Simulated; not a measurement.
# Amorphous HgSe₀.₂₄S₀.₇₆: pair distribution functions

Amorphous HgSe₀.₂₄S₀.₇₆ at 7.67 g/cm³. The cell comes from a melt at 2500 K, run with the Stillinger–Weber potential of Zhou and co-workers (2013) and cooled to 500 K at 30 K/ps, and the energy was minimised. The density was set from the start. g(r) compares the number of pairs at each distance with that of a uniform spread of atoms, here smoothed by 0.05 Å. Other pairs aren't drawn.

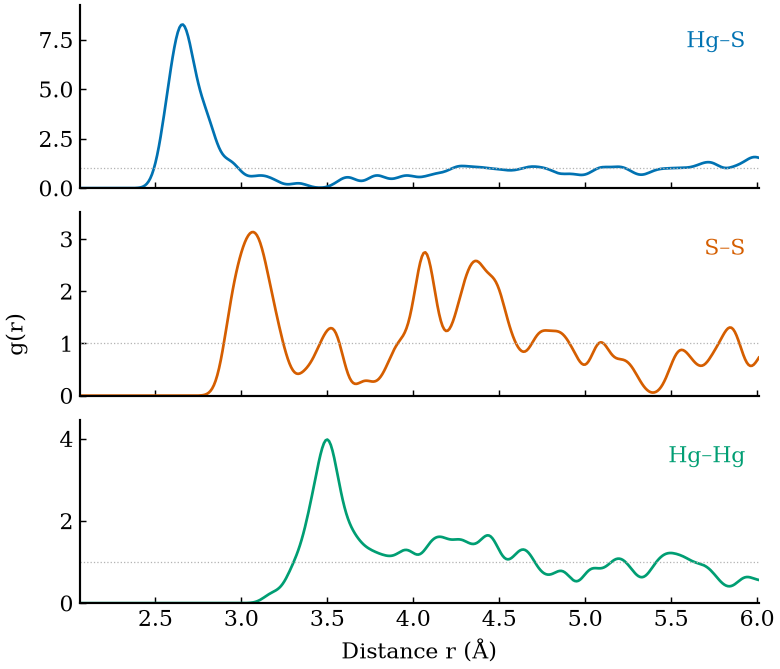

The Hg–S bonds average 2.75 Å, with a spread of 0.17 Å. Any cutoff between 3.35 and 3.58 Å counts the same neighbours: 3.09 for each Hg atom on average. Its Se neighbours aren't counted here. The curves end at 6.0 Å, half the width of the periodic box.

Values given without a source come from calculations.

Measured cost: 31 s on 4 threads of Arm Neoverse V2, shared host (SCF, PBE, Hg33Se8S25, 66 atoms, k-mesh 1×1×1, cutoff 420 eV).
